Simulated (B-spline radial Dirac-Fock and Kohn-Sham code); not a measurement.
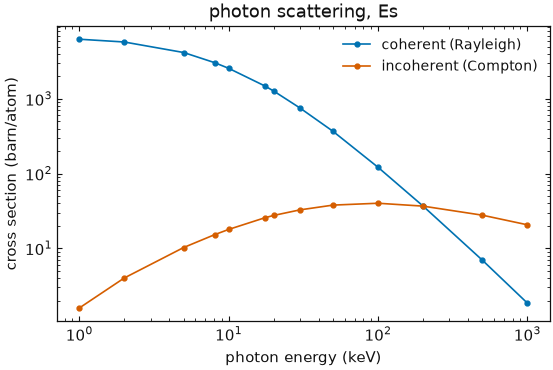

Fig. 1. Coherent and incoherent photon scattering cross sections against photon energy, computed at the marked points and joined by straight lines. System: the einsteinium atom in the configuration [Rn] 5f11 7s2. Level of theory: Thomson × f² and Klein–Nishina × S on Dirac–Fock densities, without anomalous dispersion; calculated with a B-spline radial atomic code.

Summarise the result.

Coherent scattering falls from 6270 b at 1.00 keV to 1.85 b at 1.00 MeV. Incoherent scattering is largest at 100 keV among the points computed (40.1 b), and it overtakes the coherent part between 200 keV and 500 keV.
